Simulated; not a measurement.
# Lattice dynamics of NaH (model cell, started as NiAs type), part 2 of 3

Aim: the vibrations of NaH (model cell, started as NiAs type), their spectra, and whether the structure is stable.

DFT PBE, scalar-relativistic, plane waves, PAW; PAW set soft_1.

So far. Step 3 (Bringing the structure to rest): Little changed from the start: no atom moved by 0.005 Å and no cell edge by 0.1 %. The relaxed cell has a = 3.345, c = 5.886 Å (conventional setting).

The structure was built from a prototype and need not be the compound's stable phase.

### 4. Tight relaxation

Phonons need a cell at rest on their own settings, so the relaxation is repeated with tight tolerances on forces and stress on the k mesh and occupations of the first response run.

input.yaml

```yaml
crystal:
  lattice:
    - [3.3445362967, 0.0, 0.0]
    - [-1.6722681483, 2.8964533968, 0.0]
    - [0.0, 0.0, 5.886107878]
  atoms:
    - { symbol: Na, position: [0.0, 0.0, 0.0] }
    - { symbol: Na, position: [0.0, 0.0, 0.5] }
    - { symbol: H, position: [0.3333333333, 0.6666666667, 0.25] }
    - { symbol: H, position: [0.6666666667, 0.3333333333, 0.75] }
kpoints:
  mp_grid: { grid: [9, 9, 4] }
hamiltonian:
  xc: pbe
  pseudopotentials: { kind: paw, paw: { folder: soft_1 } }
scf:
  occupations: { method: fixed }
output:
  forces: true
  stress: true
  eigenvalues: true
  write_density: true
  write_potential: true
  elf: true
  volumetric_format: npy
relax:
  adjacent_minimum: "off"
  f_tol: 0.001
  max_steps: 60
  cell: { stress_tol: 0.01 }
```

Command:

```bash
dft run input.yaml --threads 4 --pin off --max-ram 10240MiB --backend cpu --events-out ev --progress --plain --runs-dir out
```

Numbers of over 12 decimals in the logs are rounded to 6 here.

Output:

```text
[...]
Crystal: 4 atoms, lattice volume = 57.020 Å³
Basis set: ecut = 420 eV, 1135 PW (Γ), exchange–correlation on 48×48×80 points (8 copies of the dense FFT grid, shifted against one another)
Bands: 14, of which v1, the nominal top of the filled ones, is band 10 counted from 1 (9 counted from 0)
Symmetry: 24 space group operations
[...]
k-points: 36 of 324
[...]
--- Relaxed structure (1 steps of the walk, 1 accepted, 1 SCFs on fresh bases) ---
[...]
cell:  # Å, volume = 57.0205 Å³
    - [3.344536, -2.88674129962974e-11, 0.0]
    - [-1.672268, 2.896453, 0.0]
    - [0.0, 0.0, 5.886107878]
  atoms:
    - { symbol: Na, position: [0.0, 0.0, 0.0] }
    - { symbol: Na, position: [0.0, 0.0, 0.5] }
    - { symbol: H, position: [0.333333, 0.666667, 0.25] }
    - { symbol: H, position: [0.666667, 0.333333, 0.75] }
[key lines of the parts left out:]
SCF converged after 6 iterations
Free energy (F): -3005.186256 eV
Fermi energy:    0.683233 eV
P = ⅓ Tr σ = 0.0026 GPa (0.026 kbar)
```

Wall time 1.3 s (4 threads of Arm Neoverse V1, shared host); peak memory 0.31 GiB; 4.2 s of CPU time.

Little changed from the start: no atom moved by 0.005 Å and no cell edge by 0.1 %.

Numbers from this step:

```yaml
pressure: 0.002632 GPa
```

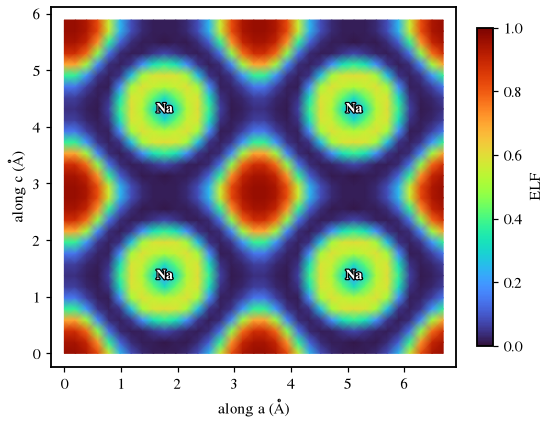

ELF in the ac plane at fractional y = 0.000, with atoms of Na within 0.2 Å of it. It is the smooth field of the valence electrons, not physical close to the nuclei. The map starts off the cell's origin, so that atoms lie inside it.

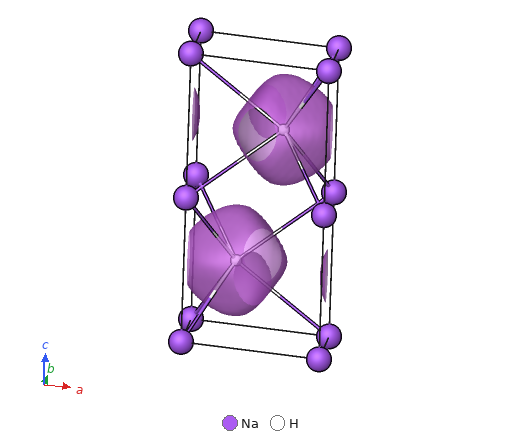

Surface of ELF = 0.85. Bonds to atoms that aren't drawn are left out.

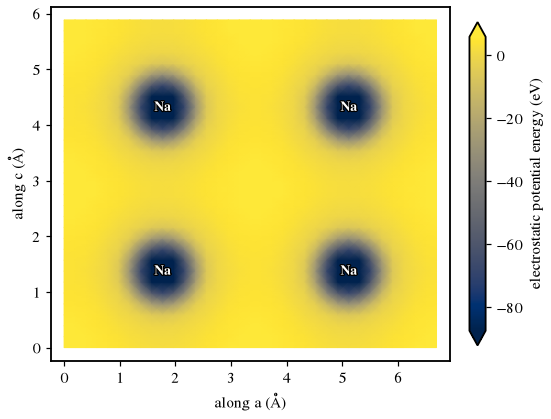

Electrostatic potential energy in the ac plane at fractional y = 0.000, with atoms of Na within 0.2 Å of it. With pseudopotentials it is smooth inside the atoms' cores, unlike the true potential. The map starts off the cell's origin, so that atoms lie inside it.

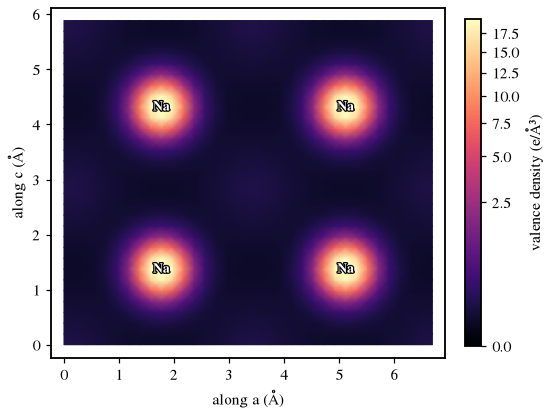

Valence density in the ac plane at fractional y = 0.000, with atoms of Na within 0.2 Å of it. It is the smooth field of the valence electrons, not physical close to the nuclei. The map starts off the cell's origin, so that atoms lie inside it. The colour scale is stretched toward low values.

The forces vanish by symmetry and the pressure is 0.003 GPa, within the tolerances set. The cell now holds 14.26 Å³/atom.

### 5. Modes at Γ

The zone centre comes first: it holds the modes that light can see, as far as symmetry allows. The response to a homogeneous field gives the Born charges and the dielectric tensor, and its change with displacement the Raman tensors.

input.yaml, the sections that differ from step 4:

```yaml
output:
  eigenvalues: true
phonons:
  method: dfpt
  dielectric: true
  rigid_motions: translations
  raman: true
# crystal, kpoints, hamiltonian, scf: as in step 4
# relax: removed
```

Output:

```text
[...]
Crystal: 4 atoms, lattice volume = 57.020 Å³
Basis set: ecut = 420 eV, 1135 PW (Γ), exchange–correlation on 48×48×80 points (8 copies of the dense FFT grid, shifted against one another)
Bands: 14, of which v1, the nominal top of the filled ones, is band 10 counted from 1 (9 counted from 0)
Symmetry: 24 space group operations
k-points: 95 of 324 (irreducible under 2 space group operations, time reversal used)
[...]
SCF iter   1: F=—  HF=-3005.773017 eV  |F-HF|=—  |Δ(HF+E_count)|=         —  Δρ=5.21e-2  dr2=1.80e0  ethr=3.10e-3  ⟨swp⟩=4.0  Hψ=5468  notcnv=0  defer=139
[...]
SCF iter   7: F=-3005.186256 eV  HF=-3005.186256 eV  |F-HF|=9.46e-11  |Δ(HF+E_count)|=   5.45e-9  Δρ=3.74e-7  dr2=4.33e-11  ethr=1.00e-12  ⟨swp⟩=7.7  Hψ=8770  notcnv=0
SCF 1 converged in 7 iterations: F = -3005.186256 eV  dr2 = 4.33e-11
[...]
NSCF: frozen V_eff on 4 k-points
DFPT response loops at Γ: preconditioner auto → Resta (q_TF=auto, 2.291 Å⁻¹)  ε∞=4.2 (no band partly filled); β = 1.00, the filter's whole step (`scf.mixing.beta` (0.50) is not read by the response loops at its default; to damp them type it under 1.00, their step now; it binds the ground state too); Broyden in place of MSR1
── the response to a field inside a basis, on 14×14×8 k-points: an SCF that follows is theirs, and a resumed run solves both again ──
Bands: 11, of which v1, the nominal top of the filled ones, is band 10 counted from 1 (9 counted from 0)
k-points: 224 of 1568 (irreducible under 8 space group operations)
[...]
Eigensolver: Dense (224 Hₖ)
SCF iter   1: F=—  HF=-3005.185055 eV  |F-HF|=—  |Δ(HF+E_count)|=         —  Δρ=1.80e-4  dr2=3.27e-6  ethr=1.00e-1
[...]
SCF iter   4: F=-3005.185062 eV  HF=-3005.185062 eV  |F-HF|=7.59e-11  |Δ(HF+E_count)|=   4.92e-9  Δρ=6.26e-7  dr2=7.25e-11  ethr=6.90e-11
SCF 1 converged in 4 iterations: F = -3005.185062 eV  dr2 = 7.25e-11
[...]
SCF converged after 7 iterations
Free energy (F): -3005.186256 eV
[...]
Internal energy: -3005.186256 eV  (E = F + TS)
E sigma→0 (E₀):  -3005.186256 eV
Fermi energy:    0.683231 eV
[...]
--- Band table (eV; the first three rows and the last of 95) ---
  k-point 0: bands = [... 6 lower, -21.5604, -21.5420, -2.8702, -0.4517, 4.0526, 10.9147, 11.9854, 14.4192]
  k-point 1: bands = [... 6 lower, -21.5630, -21.5630, -2.6321, -1.0198, 5.0454, 9.6497, 12.1383, 13.2247]
  k-point 2: bands = [... 6 lower, -21.5693, -21.5693, -1.9570, -1.9570, 7.2121, 7.2121, 12.5553, 12.5553]
  k-point 94: bands = [... 6 lower, -21.5971, -21.5971, -0.1626, -0.1626, 6.2098, 6.2098, 9.1124, 9.1124]
--- Phonons (Γ-DFPT): 4 representative perturbations + reference, on 95 of 324 k-points (Σ response iterations 14) ---
  k mesh reduced under 2 symmetry operations, with k and −k counted as one. Each operation leaves every solved perturbation unchanged. A smaller set is not considered because the run solves the response to a homogeneous field
  ASR residual: 2.299e-4 → 0.000e0 eV/Å²; symmetrization residual: 1.066e-6 eV/Å²
  ASR residual per site (eV/Å²): 1.19e-5 1.19e-5 2.30e-4 2.30e-4
  Γ frequencies (cm⁻¹): 0.00 0.00 0.00 66.62 66.62 265.65 473.00 473.00 498.16 528.00 528.00 883.72
  ε∞ (high-frequency dielectric tensor):
        3.107712     0.000000    -0.000000
        0.000000     3.107712     0.000000
       -0.000000     0.000000     3.134930
  ε⁰ (static dielectric tensor: ions relaxed, cell fixed):
       10.607385    -0.000000     0.000000
       -0.000000    10.607385     0.000000
        0.000000     0.000000    10.078831
  ε⁰ − ε∞ (ionic part):
        7.499673    -0.000000     0.000000
       -0.000000     7.499673     0.000000
        0.000000     0.000000     6.943901
  softest optical mode at Γ: 66.62 cm⁻¹; the repairs (sum rule, projections) moved no ω² at Γ by more than (8.09 cm⁻¹)²
  Born effective charges Z* (e; rows j = field, columns β = displacement):
    site 0:
         0.96892   -0.00000   -0.00000
        -0.00000    0.96892    0.00000
        -0.00000    0.00000    0.98192
    site 1:
         0.96892   -0.00000    0.00000
        -0.00000    0.96892   -0.00000
         0.00000    0.00000    0.98192
    site 2:
        -0.96892    0.00000    0.00000
         0.00000   -0.96892   -0.00000
        -0.00000   -0.00000   -0.98192
    site 3:
        -0.96892    0.00000    0.00000
         0.00000   -0.96892   -0.00000
        -0.00000   -0.00000   -0.98192
  Z* charge neutrality: 2.620e-4 e pre-enforcement
  solved inside a basis spanned on kpoints, on 14×14×8 k-points: ε∞ is read to err by 6.9e-3, Z* by 9.6e-3 e (field_mesh: kpoints solves on kpoints); Z* is corrected for what the basis lacks
  Raman tensors (in the event stream and the table raman_tensors.tsv): an entry may err by 6.0e-4 Å², one of the second-order susceptibility by 1.5e-20 pm/V (basis, points and sum rule); their sum over the sites missed zero by 3.331e-16 Å² ahead of its enforcement
  optical modes at Γ without the LO–TO term, one row a degenerate level:
      ω (cm⁻¹)  modes    IR ((D/Å)²/amu)  static Raman (Å⁴/amu)  depolarisation
         66.62      2             0.0000                 0.0000               —
        265.65      1             0.0000                 0.0000               —
        473.00      2            89.7164                 0.0000               —
        498.16      1            46.0700                 0.0000               —
        528.00      2             0.0000                26.6718           0.750
        883.72      1             0.0000                 0.0000               —
  optical modes at Γ + LO–TO along q̂ = [1.0000, 0.0000, 0.0000]:
      ω (cm⁻¹)  modes    IR ((D/Å)²/amu)  static Raman (Å⁴/amu)  depolarisation
         66.62      2             0.0000                 0.0000               —
        265.65      1             0.0000                 0.0000               —
        473.00      1            44.8582                 0.0000               —
        498.16      1            46.0700                 0.0000               —
        528.00      2             0.0000                26.6718           0.750
        873.87      1            44.8582                 0.0000               —
        883.72      1             0.0000                 0.0000               —
  optical modes at Γ + LO–TO along q̂ = [0.0000, 1.0000, 0.0000]:
      ω (cm⁻¹)  modes    IR ((D/Å)²/amu)  static Raman (Å⁴/amu)  depolarisation
         66.62      2             0.0000                 0.0000               —
        265.65      1             0.0000                 0.0000               —
        473.00      1            44.8582                 0.0000               —
        498.16      1            46.0700                 0.0000               —
        528.00      2             0.0000                26.6718           0.750
        873.87      1            44.8582                 0.0000               —
        883.72      1             0.0000                 0.0000               —
  optical modes at Γ + LO–TO along q̂ = [0.0000, 0.0000, 1.0000]:
      ω (cm⁻¹)  modes    IR ((D/Å)²/amu)  static Raman (Å⁴/amu)  depolarisation
         66.62      2             0.0000                 0.0000               —
        265.65      1             0.0000                 0.0000               —
        473.00      2            89.7164                 0.0000               —
        528.00      2             0.0000                26.6718           0.750
        883.72      1             0.0000                 0.0000               —
        893.23      1            46.0700                 0.0000               —
```

Elapsed: 3.1 min, on 4 threads; peak memory 1.5 GiB; 12 min of CPU time.

Numbers from this step:

```
sum-rule residual before enforcement                    : 2.30e-4 eV/Å²
miss of the charge sum rule                             : 2.62e-4 e
estimated error of the dielectric tensor                : 0.006884
estimated error of the Born charges                     : 0.009625 e
point group                                             : 6/mmm
highest optical mode at the zone centre (no LO-TO term) : 883.7 cm⁻¹
lowest optical zone-centre mode                         : 66.62 cm⁻¹
mean high-frequency dielectric constant                 : 3.117
largest Born charge (third of the trace)                : 0.9732 e
mean static dielectric constant                         : 10.43
top of the zone-centre spectrum with the field          : 893.2 cm⁻¹
```

Without the LO-TO term. Patterns of degenerate modes are one choice out of their space. Modes at Γ, with each element's share of the kinetic energy:

| mode | frequency (cm⁻¹) | symmetry | Na % | H % |
| --- | --- | --- | --- | --- |
| 1 | 0.0 | acoustic | 96 | 4 |
| 2 | 0.0 | acoustic | 96 | 4 |
| 3 | 0.0 | acoustic | 96 | 4 |
| 4 | 66.6 | E2u | 100 | 0 |
| 5 | 66.6 | E2u | 100 | 0 |
| 6 | 265.6 | B2u | 100 | 0 |
| 7 | 473.0 | E1u | 4 | 96 |
| 8 | 473.0 | E1u | 4 | 96 |
| 9 | 498.2 | A2u | 4 | 96 |
| 10 | 528.0 | E2g | 0 | 100 |
| 11 | 528.0 | E2g | 0 | 100 |
| 12 | 883.7 | B1g | 0 | 100 |

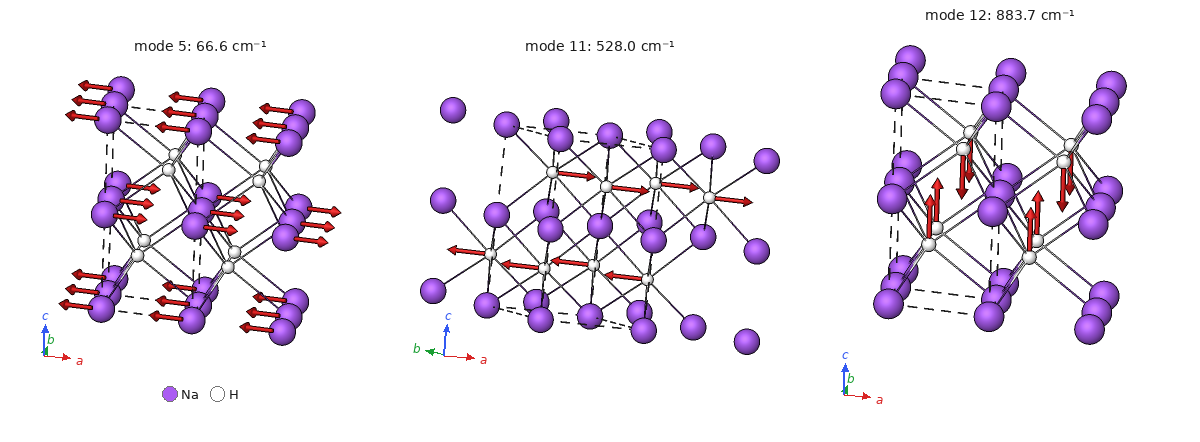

Displacement patterns of modes 5, 11 and 12 at Γ; arrows are exaggerated. Bonds to atoms that aren't drawn are left out. 2×2×1 cells are drawn. Some periodic images of atoms are drawn too.

Optical modes at the zone centre, without and with the macroscopic field of the longitudinal modes; each column is sorted by frequency, so a row need not hold one and the same mode. Modes with and without the field, by row:

| rank among optical modes | no field (cm⁻¹) | q along (1, 0, 0) (cm⁻¹) | q along (0, 0, 1) (cm⁻¹) |
| --- | --- | --- | --- |
| 1 | 66.6 | 66.6 | 66.6 |
| 2 | 66.6 | 66.6 | 66.6 |
| 3 | 265.6 | 265.6 | 265.6 |
| 4 | 473 | 473 | 473 |
| 5 | 473 | 498.2 | 473 |
| 6 | 498.2 | 528 | 528 |
| 7 | 528 | 528 | 528 |
| 8 | 528 | 873.9 | 883.7 |
| 9 | 883.7 | 883.7 | 893.2 |

Born charge (rows field, columns displacement) (e), principal values of the symmetric part by kind of site:

| atom | atoms with these values | low | middle | high | mean |
| --- | --- | --- | --- | --- | --- |
| Na1 | 2 | 0.9689 | 0.9689 | 0.9819 | 0.9732 |
| H3 | 2 | -0.9819 | -0.9689 | -0.9689 | -0.9732 |

In full for H3:

```
-0.9689  0.0000  0.0000
 0.0000 -0.9689  0.0000
 0.0000  0.0000 -0.9819
```

High-frequency dielectric tensor:

```
3.11 0.00 0.00
0.00 3.11 0.00
0.00 0.00 3.13
```

Static dielectric tensor (ions relaxed, fixed cell):

```
10.61  0.00  0.00
 0.00 10.61  0.00
 0.00  0.00 10.08
```

Transverse modes. Infrared lines, with heights relative to the strongest:

| position (cm⁻¹) | label | relative intensity |
| --- | --- | --- |
| 67 | E2u | 0.0 |
| 266 | B2u | 0.0 |
| 473 | E1u | 100 |
| 498 | A2u | 51 |
| 528 | E2g | 0.0 |
| 884 | B1g | 0.0 |

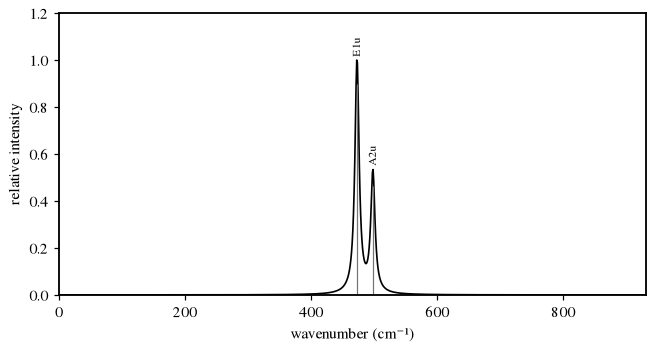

The infrared spectrum, broadened with Lorentzians of width 8 cm⁻¹; bars mark the lines.

Activity x (w_L - w)^4 (n + 1)/w, 532 nm, 300 K; modes without the macroscopic field alone. Lines of the Raman spectrum (strongest = 100):

| position (cm⁻¹) | label | relative intensity |
| --- | --- | --- |
| 67 | E2u | 0.0 |
| 266 | B2u | 0.0 |
| 473 | E1u | 0.0 |
| 498 | A2u | 0.0 |
| 528 | E2g | 100 |
| 884 | B1g | 0.0 |

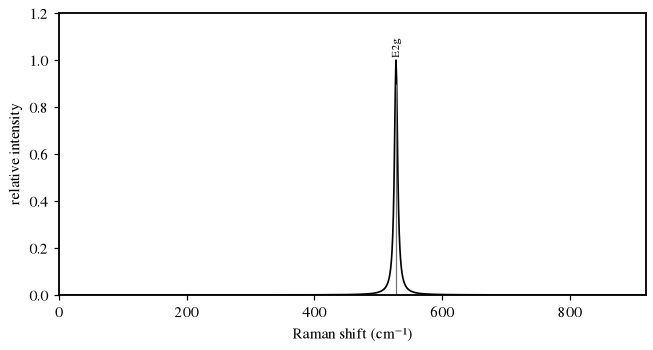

The Raman spectrum, broadened with Lorentzians of width 6 cm⁻¹; bars mark the lines.

Before it was imposed, the acoustic sum rule was missed by 2.3e-4 eV/Å² and the charge sum rule by 2.6e-4 e. Small misses are needed for a sound result but don't prove that mesh and cutoff are converged. The lowest optical mode is real, 66.6 cm⁻¹.

(Part 2 of 3 ends here.)

[Logs are printed without paths, hosts, clocks, repeated set-up lines and the standing remarks that a program may print on its own settings, such as how far it seeks lower states.]

[Hosts, paths, dates, database ids (printed as entryN), source tags and the programs' standing remarks are cut or masked in the printed files.]
